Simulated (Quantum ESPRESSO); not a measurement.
# Cl-SiSi-Cl chair, 1 layer: a series in biaxial strain, part 2 of 7

Wanted: a table for Cl-SiSi-Cl chair, 1 layer against biaxial strain, and what can be fitted to it.

Quantum ESPRESSO 7.5; plane-wave DFT, PBE, GBRV ultrasoft pseudopotentials.

So far. Step 2 (Relaxing cell and ions of the reference):  The last row is no step: it is a fresh SCF in the final cell with a new plane-wave basis, -1 meV from the row before.

## (3) Relaxation with pw.x, -4 %

Input file m0.relax.in:

```
&control
  prefix = 'm0.relax'
  outdir = './out'
  pseudo_dir = './pseudo'
  nstep = 40
  forc_conv_thr = 0.0003
  calculation = 'relax'
  tstress = .true.
/
&system
  ibrav = 0
  nat = 4
  ntyp = 2
  ecutwfc = 50
  ecutrho = 250
  occupations = 'smearing'
  smearing = 'fd'
  degauss = 0.002
/
&electrons
  conv_thr = 1e-09
  mixing_beta = 0.4
  electron_maxstep = 120
  mixing_mode = 'plain'
/
&ions
/
ATOMIC_SPECIES
  Cl  35.4500  cl_pbe_v1.4.uspp.F.UPF
  Si  28.0850  si_pbe_v1.uspp.F.UPF
CELL_PARAMETERS angstrom
  3.78590090400000 0.00000000000000 0.00000000000000
  -1.89295045248000 3.27868635936000 0.00000000000000
  0.00000000000000 0.00000000000000 20.00000000000000
ATOMIC_POSITIONS crystal
  Cl  0.666666666700 0.333333333300 0.377944611900
  Si  0.666666666700 0.333333333300 0.481954153400
  Si  0.333333333300 0.666666666700 0.518045846600
  Cl  0.333333333300 0.666666666700 0.622055388100
K_POINTS automatic
  12 12 1 0 0 0
```

Command:

```console
> OMP_NUM_THREADS=1 mpirun -n 4 pw.x -nk 4 -in m0.relax.in > m0.relax.out
```

The program printed:

```text
[banner, memory and clock lines left out]
Program PWSCF v.7.5 starts
[citation notice left out]

[...]
Message from routine setup:
[...]
bravais-lattice index     =            0
     lattice parameter (alat)  =       7.1543  a.u.
     unit-cell volume          =    1675.3121 (a.u.)^3
     number of atoms/cell      =            4
     number of atomic types    =            2
     number of electrons       =        22.00
     number of Kohn-Sham states=           15
     kinetic-energy cutoff     =      50.0000  Ry
     charge density cutoff     =     250.0000  Ry
     scf convergence threshold =      1.0E-09
     mixing beta               =       0.4000
     number of iterations used =            8  plain     mixing
     energy convergence thresh.=      1.0E-04
     force convergence thresh. =      3.0E-04
     Exchange-correlation= SLA  PW   PBE  PBE
                           (   1   4   3   4   0   0   0)
     nstep                     =           40

[...]
PseudoPot. # 1 for Cl read from file:
     ./pseudo/cl_pbe_v1.4.uspp.F.UPF
     Pseudo is Ultrasoft + core correction, Zval =  7.0
     Generated by new atomic code, or converted to UPF format
     Using radial grid of  909 points,  6 beta functions with:
                l(1) =   0
                l(2) =   0
                l(3) =   1
                l(4) =   1
                l(5) =   2
                l(6) =   2
     Q(r) pseudized with  8 coefficients,  rinner =    1.300   1.300   1.300
                                                       1.300   1.300

     PseudoPot. # 2 for Si read from file:
     ./pseudo/si_pbe_v1.uspp.F.UPF
     Pseudo is Ultrasoft + core correction, Zval =  4.0
     Generated by new atomic code, or converted to UPF format
     Using radial grid of  899 points,  6 beta functions with:
                l(1) =   0
                l(2) =   0
                l(3) =   1
                l(4) =   1
                l(5) =   2
                l(6) =   2
     Q(r) pseudized with  8 coefficients,  rinner =    0.900   0.900   0.900
                                                       0.900   0.900

     atomic species   valence    mass     pseudopotential
     Cl                7.00    35.45000     Cl( 1.00)
     Si                4.00    28.08500     Si( 1.00)

     12 Sym. Ops., with inversion, found

[...]
number of k points=    19  Fermi-Dirac smearing, width (Ry)=  0.0020
[...]
Dense  grid:   111563 G-vectors     FFT dimensions: (  40,  40, 192)

     Smooth grid:    79917 G-vectors     FFT dimensions: (  36,  36, 180)

     Initial potential from superposition of free atoms

     starting charge      21.9986, renormalised to      22.0000

     negative rho (up, down):  2.955E-02 0.000E+00
     Starting wfcs are   16 randomized atomic wfcs

     per-process dynamical memory:    86.6 Mb

     Self-consistent Calculation

     iteration #  1     ecut=    50.00 Ry     beta= 0.40
     Davidson diagonalization with overlap
     ethr =  1.00E-02,  avg # of iterations =  3.9

     Threshold (ethr) on eigenvalues was too large:
     Diagonalizing with lowered threshold

     Davidson diagonalization with overlap
     ethr =  4.09E-04,  avg # of iterations =  2.3

     negative rho (up, down):  2.955E-02 0.000E+00

     total energy              =     -85.96506390 Ry
     estimated scf accuracy    <       0.09460048 Ry

     iteration #  2     ecut=    50.00 Ry     beta= 0.40
[...]
negative rho (up, down):  2.922E-02 0.000E+00

[...]
total energy              =     -85.96350587 Ry
     estimated scf accuracy    <       0.02506334 Ry

     iteration #  3     ecut=    50.00 Ry     beta= 0.40
[...]
negative rho (up, down):  2.900E-02 0.000E+00

[...]
total energy              =     -85.96531670 Ry
     estimated scf accuracy    <       0.00199715 Ry

     iteration #  4     ecut=    50.00 Ry     beta= 0.40
[...]
negative rho (up, down):  2.874E-02 0.000E+00

[...]
total energy              =     -85.96564951 Ry
     estimated scf accuracy    <       0.00038689 Ry

     iteration #  5     ecut=    50.00 Ry     beta= 0.40
[...]
negative rho (up, down):  2.873E-02 0.000E+00

[...]
total energy              =     -85.96570334 Ry
     estimated scf accuracy    <       0.00006244 Ry

     iteration #  6     ecut=    50.00 Ry     beta= 0.40
[...]
negative rho (up, down):  2.869E-02 0.000E+00

[...]
total energy              =     -85.96572376 Ry
     estimated scf accuracy    <       0.00000847 Ry

     iteration #  7     ecut=    50.00 Ry     beta= 0.40
[...]
negative rho (up, down):  2.868E-02 0.000E+00

[...]
total energy              =     -85.96572490 Ry
     estimated scf accuracy    <       0.00000173 Ry

     iteration #  8     ecut=    50.00 Ry     beta= 0.40
[...]
negative rho (up, down):  2.867E-02 0.000E+00

[...]
total energy              =     -85.96572547 Ry
     estimated scf accuracy    <       0.00000005 Ry

     iteration #  9     ecut=    50.00 Ry     beta= 0.40
[...]
negative rho (up, down):  2.867E-02 0.000E+00

[...]
total energy              =     -85.96572549 Ry
     estimated scf accuracy    <       0.00000008 Ry

     iteration # 10     ecut=    50.00 Ry     beta= 0.40
[...]
negative rho (up, down):  2.867E-02 0.000E+00

[...]
total energy              =     -85.96572549 Ry
     estimated scf accuracy    <       0.00000003 Ry

     iteration # 11     ecut=    50.00 Ry     beta= 0.40
[...]
negative rho (up, down):  2.867E-02 0.000E+00

[...]
End of self-consistent calculation

          k = 0.0000 0.0000 0.0000 (  9865 PWs)   bands (ev):

   -17.9613 -17.7867 -12.7404  -8.2432  -6.2822  -4.7731  -4.7731  -4.4682
    -4.4682  -2.1636  -2.1636  -0.9557   1.4198   1.4198   1.5775

          k = 0.0000 0.0962 0.0000 (  9928 PWs)   bands (ev):

   -17.9406 -17.7721 -12.6702  -8.2294  -6.2916  -5.0137  -4.8311  -4.5673
    -4.4881  -2.6453  -2.2822  -0.6937   1.2755   1.7193   1.9839

[...]
the Fermi energy is    -1.5277 ev

!    total energy              =     -85.96572549 Ry
     estimated scf accuracy    <          8.0E-10 Ry
     smearing contrib. (-TS)   =      -0.00000000 Ry
     internal energy E=F+TS    =     -85.96572549 Ry

     The total energy is F=E-TS. E is the sum of the following terms:
     one-electron contribution =    -372.99761260 Ry
     hartree contribution      =     190.92107002 Ry
     xc contribution           =     -27.54524282 Ry
     ewald contribution        =     123.65605991 Ry

     convergence has been achieved in  11 iterations

     negative rho (up, down):  2.867E-02 0.000E+00

     Forces acting on atoms (cartesian axes, Ry/au):

     atom    1 type  1   force =     0.00000000    0.00000000    0.00082913
     atom    2 type  2   force =     0.00000000    0.00000000   -0.02123542
     atom    3 type  2   force =    -0.00000000   -0.00000000    0.02123542
     atom    4 type  1   force =     0.00000000    0.00000000   -0.00082913

     Total force =     0.030054     Total SCF correction =     0.000104

     Computing stress (Cartesian axis) and pressure

     negative rho (up, down):  2.867E-02 0.000E+00
          total   stress  (Ry/bohr**3)                   (kbar)     P=       13.81
   0.00013464   0.00000000   0.00000000           19.81        0.00        0.00
   0.00000000   0.00013464   0.00000000            0.00       19.81        0.00
   0.00000000   0.00000000   0.00001233            0.00        0.00        1.81

     BFGS Geometry Optimization
     Energy error            =      9.0E-04 Ry
     Gradient error          =      2.1E-02 Ry/Bohr

     number of scf cycles    =   1
     number of bfgs steps    =   0

     energy             new  =     -85.9657254940 Ry

     new trust radius        =       0.0212354153 bohr
     new conv_thr            =       0.0000000010 Ry

ATOMIC_POSITIONS (crystal)
Cl               0.6666666667        0.3333333333        0.3779665496
Si               0.6666666667        0.3333333333        0.4813922885
Si               0.3333333333        0.6666666667        0.5186077115
Cl               0.3333333333        0.6666666667        0.6220334504

[...]
NEW-OLD atomic charge density approx. for the potential

     negative rho (up, down):  2.864E-02 0.000E+00

     per-process dynamical memory:    94.0 Mb

[...]
!    total energy              =     -85.96636248 Ry
[...]
Total force =     0.014716     Total SCF correction =     0.000064
[...]
number of bfgs steps    =   1
[...]
energy             new  =     -85.9663624807 Ry
[...]
new trust radius        =       0.0193744815 bohr
[...]
!    total energy              =     -85.96665424 Ry
[...]
Total force =     0.011107     Total SCF correction =     0.000010
[...]
number of bfgs steps    =   2
[...]
energy             new  =     -85.9666542387 Ry
[...]
new trust radius        =       0.0143048174 bohr
[...]
!    total energy              =     -85.96681794 Ry
[...]
Total force =     0.009344     Total SCF correction =     0.000015
[...]
number of bfgs steps    =   3
[...]
energy             new  =     -85.9668179440 Ry
[...]
new trust radius        =       0.0172984111 bohr
[...]
!    total energy              =     -85.96691531 Ry
[...]
Total force =     0.003575     Total SCF correction =     0.000001
[...]
number of bfgs steps    =   4
[...]
energy             new  =     -85.9669153103 Ry
[...]
new trust radius        =       0.0030831752 bohr
[...]
!    total energy              =     -85.96692326 Ry
[...]
Total force =     0.000663     Total SCF correction =     0.000006
[...]
number of bfgs steps    =   5
[...]
energy             new  =     -85.9669232633 Ry
[...]
new trust radius        =       0.0006848108 bohr
[...]
Self-consistent Calculation

     iteration #  1     ecut=    50.00 Ry     beta= 0.40
     Davidson diagonalization with overlap
     ethr =  1.00E-06,  avg # of iterations =  2.0

     Threshold (ethr) on eigenvalues was too large:
     Diagonalizing with lowered threshold

     Davidson diagonalization with overlap
     ethr =  6.19E-10,  avg # of iterations =  2.1

     negative rho (up, down):  2.882E-02 0.000E+00

     total energy              =     -85.96692353 Ry
     estimated scf accuracy    <       0.00000014 Ry

[...]
iteration #  7     ecut=    50.00 Ry     beta= 0.40
[...]
negative rho (up, down):  2.882E-02 0.000E+00

[...]
End of self-consistent calculation

          k = 0.0000 0.0000 0.0000 (  9865 PWs)   bands (ev):

   -17.9655 -17.8106 -12.5830  -8.2701  -6.3370  -4.7356  -4.7356  -4.4803
    -4.4803  -1.9711  -1.9711  -0.8179   1.5721   1.5919   1.5919

          k = 0.0000 0.0962 0.0000 (  9928 PWs)   bands (ev):

   -17.9456 -17.7960 -12.5122  -8.2557  -6.3441  -4.9572  -4.7884  -4.5804
    -4.5004  -2.4794  -2.0978  -0.5828   1.4107   1.8899   2.0428

[...]
the Fermi energy is    -1.4171 ev

!    total energy              =     -85.96692357 Ry
     estimated scf accuracy    <          3.5E-12 Ry
     smearing contrib. (-TS)   =      -0.00000000 Ry
     internal energy E=F+TS    =     -85.96692357 Ry

     The total energy is F=E-TS. E is the sum of the following terms:
     one-electron contribution =    -369.52939763 Ry
     hartree contribution      =     189.20912607 Ry
     xc contribution           =     -27.52866608 Ry
     ewald contribution        =     121.88201408 Ry

     convergence has been achieved in   7 iterations

     negative rho (up, down):  2.882E-02 0.000E+00

     Forces acting on atoms (cartesian axes, Ry/au):

     atom    1 type  1   force =     0.00000000    0.00000000    0.00000637
     atom    2 type  2   force =    -0.00000000   -0.00000000    0.00002087
     atom    3 type  2   force =     0.00000000   -0.00000000   -0.00002087
     atom    4 type  1   force =     0.00000000   -0.00000000   -0.00000637

     Total force =     0.000031     Total SCF correction =     0.000006
     SCF correction compared to forces is large: reduce conv_thr to get better values

     Computing stress (Cartesian axis) and pressure

     negative rho (up, down):  2.882E-02 0.000E+00
          total   stress  (Ry/bohr**3)                   (kbar)     P=       11.16
   0.00011396   0.00000000   0.00000000           16.76        0.00        0.00
   0.00000000   0.00011396   0.00000000            0.00       16.76        0.00
   0.00000000   0.00000000  -0.00000039            0.00        0.00       -0.06

     Energy error            =      3.1E-07 Ry
     Gradient error          =      2.1E-05 Ry/Bohr

     bfgs converged in   7 scf cycles and   6 bfgs steps
     (criteria: energy <  1.0E-04 Ry, force <  3.0E-04 Ry/Bohr)

     End of BFGS Geometry Optimization

     Final energy             =     -85.9669235747 Ry

     File ./out/m0.relax.bfgs deleted, as requested
Begin final coordinates

ATOMIC_POSITIONS (crystal)
Cl               0.6666666667        0.3333333333        0.3768087520
Si               0.6666666667        0.3333333333        0.4804316010
Si               0.3333333333        0.6666666667        0.5195683990
Cl               0.3333333333        0.6666666667        0.6231912480
End final coordinates

[...]
```

Elapsed: 2.5 min, on 4 MPI ranks of Intel Xeon Platinum 8488C (Sapphire Rapids), shared host; peak memory 0.86 GiB; 10 min of CPU time.

Relaxation path:

| step | energy less that of the first step (eV) | largest force (eV/Å) |
| --- | --- | --- |
| 1 | 0.0000 | 0.5460 |
| 2 | -0.0087 | 0.2269 |
| 3 | -0.0126 | 0.2019 |
| 4 | -0.0149 | 0.1533 |
| 5 | -0.0162 | 0.0500 |
| 6 | -0.0163 | 0.0110 |
| 7 | -0.0163 | 0.0005 |

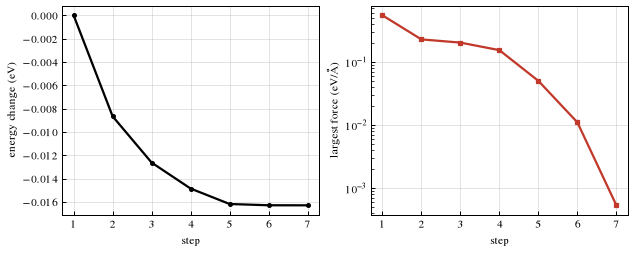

Energy and largest force along the relaxation.

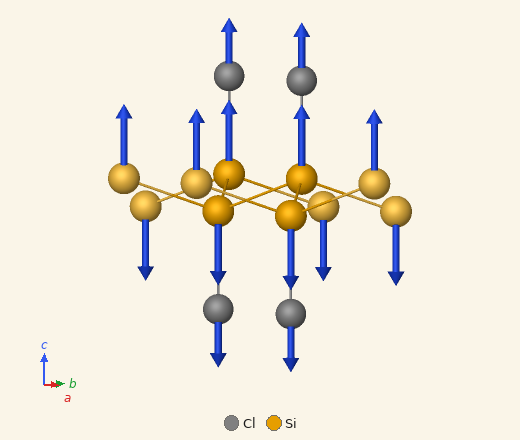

Displacements in the relaxation, exaggerated; the longest in the cell stands for 0.03 Å. 2×1×1 cells are drawn. Some periodic images of atoms are drawn too.

The atoms that moved most (Å):

| atom | dx | dy | dz | length |
| --- | --- | --- | --- | --- |
| Si3 | 0.000 | 0.000 | 0.030 | 0.030 |
| Si2 | 0.000 | 0.000 | -0.030 | 0.030 |
| Cl1 | 0.000 | 0.000 | -0.023 | 0.023 |
| Cl4 | 0.000 | 0.000 | 0.023 | 0.023 |

Final coordinates:

```cif
data_structure
_symmetry_space_group_name_H-M 'P 1'
_symmetry_Int_Tables_number 1
_cell_length_a 3.7859
_cell_length_b 3.7859
_cell_length_c 20.0000
_cell_angle_alpha 90.000
_cell_angle_beta 90.000
_cell_angle_gamma 120.000
_cell_volume 248.26
loop_
_atom_site_label
_atom_site_type_symbol
_atom_site_fract_x
_atom_site_fract_y
_atom_site_fract_z
_atom_site_occupancy
Cl1 Cl 0.66667 0.33333 0.37681 1
Si2 Si 0.66667 0.33333 0.48043 1
Si3 Si 0.33333 0.66667 0.51957 1
Cl4 Cl 0.33333 0.66667 0.62319 1
```

The relaxation lowers the energy by 4 meV an atom.

Read from the output:

* free energy: -1169.6396 eV
* Fermi energy: -1.417 eV

[end of part 2 of 7]

[Logs are printed without paths, hosts, clocks, repeated set-up lines and the standing remarks that a program may print on its own settings, such as how far it seeks lower states.]

[Hosts, paths, dates, database ids (printed as entryN), source tags and the programs' standing remarks are cut or masked in the printed files.]

[Maps of the electrostatic potential energy from the unnamed code leave out the sawtooth potential of an applied field or a dipole correction, so their vacuum need not be flat; planar profiles and work functions include it.]
